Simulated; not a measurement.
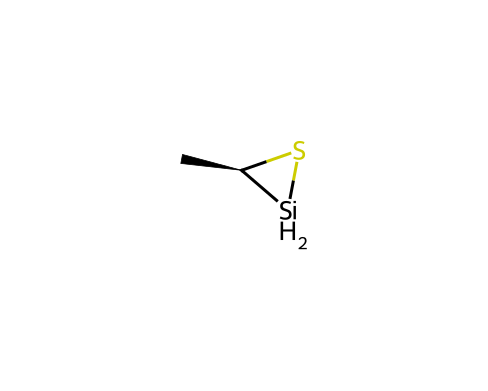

The picture comes from a calculation with the program.

A structural formula.

Write the SMILES.

Answer. C[C@@H]1[SiH2]S1

What is the molecular formula?

Answer. C2H6SSi.

An optimisation with PBE-D4/def2-SVP gave a structure of which point group?

Answer. C1.

The run behind this (10 atoms in its input) took 10 s of wall time on 2 threads of Arm Neoverse V1. The host was shared with other jobs. The program was a development build.
